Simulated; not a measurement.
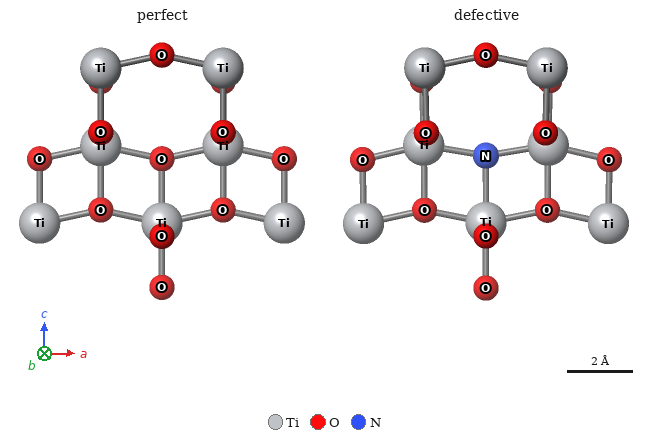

Left: perfect TiO2. Right: the same region with one point defect, after relaxing the atoms in a supercell of 108 sites. Style: ball-and-stick. Shown: the atoms within 4.6 Å of one point, in a slice 4.2 Å thick across the line of sight, along the b axis.

Method: DFT, PBEsol, PAW, plane waves. Set-up: plane-wave cutoff 420 eV; k-point mesh 1 × 1 × 1; mesh shifted by (0.25, 0.25, 0.25); collinear spin. Fermi-Dirac smearing of 0.01 eV. The axes drawn are those of the host's conventional cell.

Which defect is it?

Answer. An oxygen atom is replaced by nitrogen.

The charge state of the cell is 0.

What does the relaxation do around it?

Answer. In the host the O atom has 3 Ti at 1.93 to 1.98 Å; the N atom ends with 3 Ti at 1.95 to 2.06 Å. Of the host's atoms, an oxygen atom moves furthest from its site, by 0.08 Å. The N atom itself moves 0.10 Å from where it was put. The cell's net moment is 1.00 μB.

The PBEsol relaxation behind this (108 atoms in its input) needed 8.8 s (wall time) on one NVIDIA GB200 GPU, with 8 threads of Arm Neoverse V2. The machine was shared, so the time is rough. The program was a development build.
